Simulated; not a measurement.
# Which axis? Three views of SnGe

SnGe in the hexagonal space group P6₃/mmc, with a = 4.671 Å and c = 5.725 Å. Cell and atoms were relaxed with LDA.

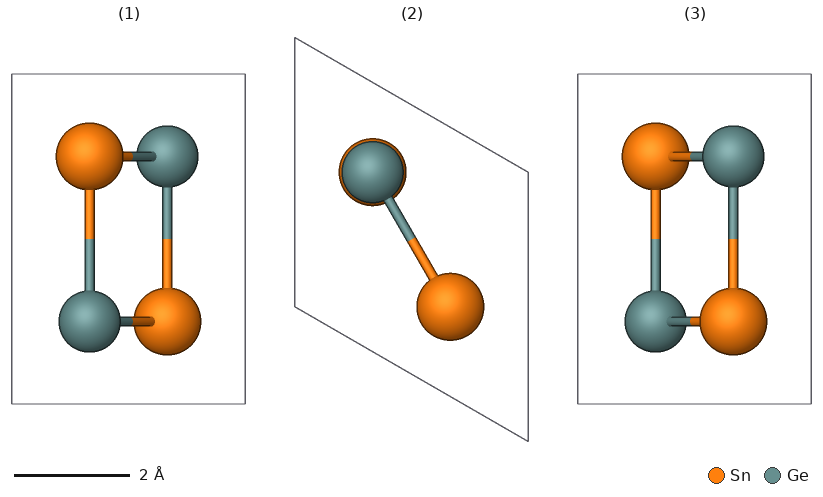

**Which panel looks down c?** Panel (2). Down c the outline of a hexagonal cell is a rhombus with angles of 60° and 120°, 4.67 Å on a side. The other two show rectangles of 4.05 by 5.72 Å, since a and b make an angle of 120° and so one of them is seen foreshortened.

Atoms that lie behind one another merge in such a view: the 4 balls drawn show at 4 places down a, 4 places down b and 2 places down c.

This arrangement was built for the calculation; it isn't taken from a measured crystal.

The run (cell relaxation, LDA, SnGe, 4 atoms, k-mesh 12×12×8, cutoff 420 eV) took 20 s on 4 threads of Arm Neoverse V1, shared host.
